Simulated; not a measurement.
System: Hf2N2O, space group I4/mmm, 5 atoms in the cell.

Space group I4/mmm (No. 139). a = 3.616 Å, b = 3.616 Å, c = 10.572 Å, α = 90.00°, β = 90.00°, γ = 90.00°
```tsv
atom	site	symmetry	x	y	z
Hf	4e	4mm	0.0000	0.0000	0.3684
N	4c	mmm.	0.0000	0.5000	0.0000
O	2a	4/mmm	0.0000	0.0000	0.0000
```

DFT PBE, scalar-relativistic, plane waves, PAW, no spin polarisation, 14×14×14 k mesh, Gaussian smearing of 0.1 eV.

Predict the main features of the band structure and density of states. The path is Γ–X–P–N–Γ–M–S|S0–Γ|X–R|G–M.

A metal: 3 bands cross the Fermi level along this path. At Γ the nearest levels lie 0.88 eV below and 0.16 eV above the Fermi level. The density of states at the Fermi level is about 2.4 per eV and cell (mean within 0.25 eV), or 0.48 per atom. By projected weight, the states within 0.3 eV of the Fermi level are Hf 5d (65 %) and N 2p (20 %).

The structure is an invented one, so it need not be a known or stable phase. Spin-orbit coupling is left out, which matters for Hf.

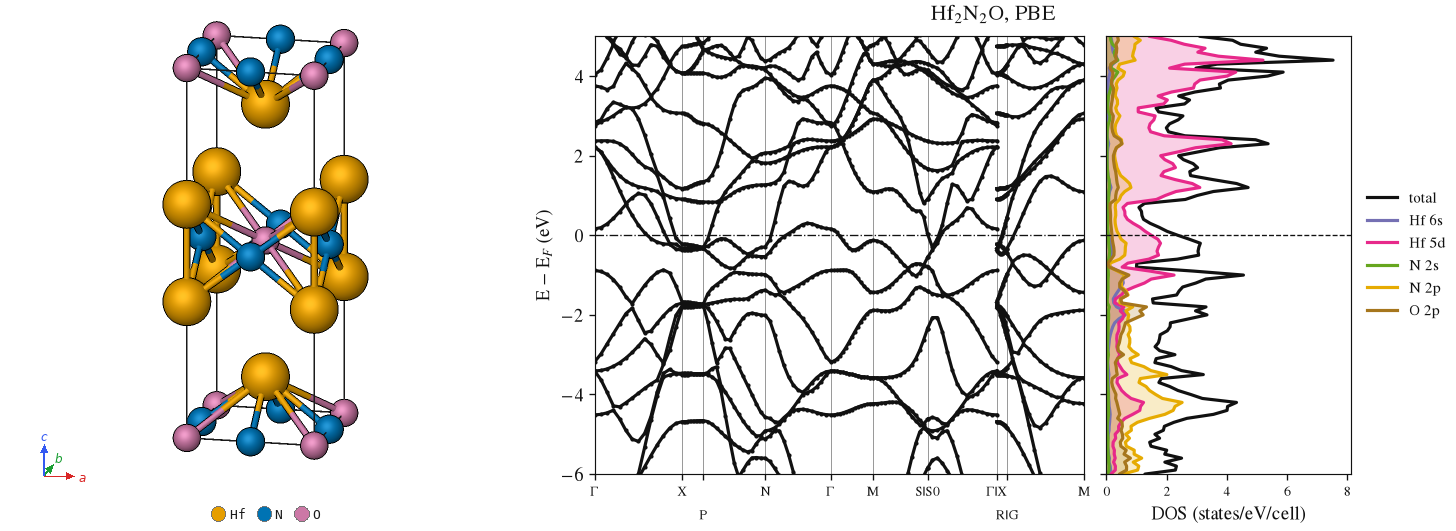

Band structure and density of states, beside the structure. Energies are counted from the Fermi level. The partial curves are projected on Löwdin-orthogonalised atomic shells.

Run time: the PBE single point behind this (5 atoms in its input) took 2.2 min (wall time) on one thread of Intel Xeon Platinum 8259CL (Skylake/Cascade Lake), with a peak memory of 1.1 GiB. Launch command: `dft run input.yaml --threads 1 --pin off --max-ram 2560MiB --backend cpu --events-out ev --progress --plain --runs-dir out`. The host was shared, so the time is rough. The program was a development build.
